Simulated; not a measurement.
System: Lu₂Ge₃, space group P6/mmm (No. 191), 5 atoms in the cell.

```cif
data_structure
_symmetry_space_group_name_H-M 'P6/mmm'
_symmetry_Int_Tables_number 191
_cell_length_a 5.1278
_cell_length_b 5.1278
_cell_length_c 7.3262
_cell_angle_alpha 90.000
_cell_angle_beta 90.000
_cell_angle_gamma 120.000
_cell_volume 166.83
loop_
_atom_site_label
_atom_site_type_symbol
_atom_site_symmetry_multiplicity
_atom_site_Wyckoff_symbol
_atom_site_fract_x
_atom_site_fract_y
_atom_site_fract_z
_atom_site_occupancy
Lu1 Lu 2 c 0.33333 0.66667 0.00000 1
Ge1 Ge 2 e 0.00000 0.00000 0.66999 1
Ge2 Ge 1 a 0.00000 0.00000 0.00000 1
```

Method: DFT PBE, scalar-relativistic, plane waves, PAW, no spin polarisation, 12×12×6 k mesh, Gaussian smearing of 0.1 eV.

What does the calculation give for the electronic structure? The path is Γ–M–K–Γ–A–L–H–A|L–M|H–K.

A metal: bands cross the Fermi level along this path. The last band that the electron count would fill rises to 0.69 eV above the Fermi level at Γ, leaving holes there, and the next band dips to 0.39 eV below it between L and M, holding electrons: an overlap of 1.07 eV. Bands cross the Fermi level on every line of the path. At A the nearest levels lie 0.45 eV below and 0.77 eV above the Fermi level.

The structure is an invented one, so it need not be a known or stable phase. Spin-orbit coupling is left out, which matters for Lu.

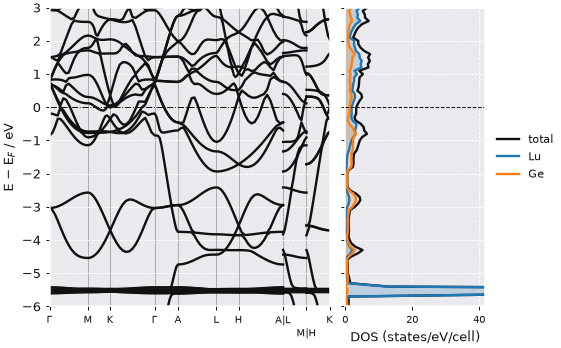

Band structure and density of states. Energies are counted from the Fermi level. The partial curves are projected on Löwdin-orthogonalised atomic shells.

Run time: the PBE single point behind this (5 atoms in its input) took 5.4 min (wall time) on one thread of Arm Neoverse N1, with a peak memory of 1 GiB. Command: `dft run input.yaml --threads 1 --pin off --max-ram 2560MiB --backend cpu --events-out ev --progress --plain --runs-dir out`. The host was shared, so the time is rough. The program was a development build.
